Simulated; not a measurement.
# Electron bands of honeycomb GeSe bilayer, like faces together

Honeycomb GeSe bilayer, like faces together, with a = 3.715 Å in the plane. The plot shows bands computed with PBE (a plane-wave cutoff of 420 eV and 18 × 18 × 1 k-points). Zero is the top of the valence band.

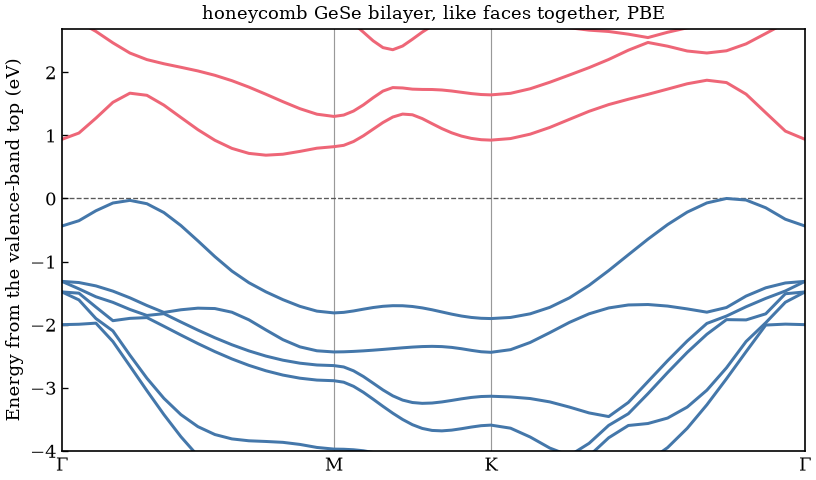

## Questions

1. Where on the path does the valence band peak?
2. Where is the bottom of the conduction band?
3. Is the gap on this path direct, and how large is it?

## Answers

1. Between Γ and K (about 25 % of the way from Γ).
2. Between M and Γ (about 25 % of the way from M).
3. Indirect, 0.69 eV; the smallest vertical gap is 1.37 eV.

Gaps from PBE tend to fall short of measured ones, often by a third or more. Spin–orbit coupling isn't included.

The run (SCF, bands and DOS, PBE-D3(BJ), GeSe, 4 atoms, k-mesh 18×18×1, cutoff 420 eV) took 23 s on 4 threads of Arm Neoverse V1, shared host.
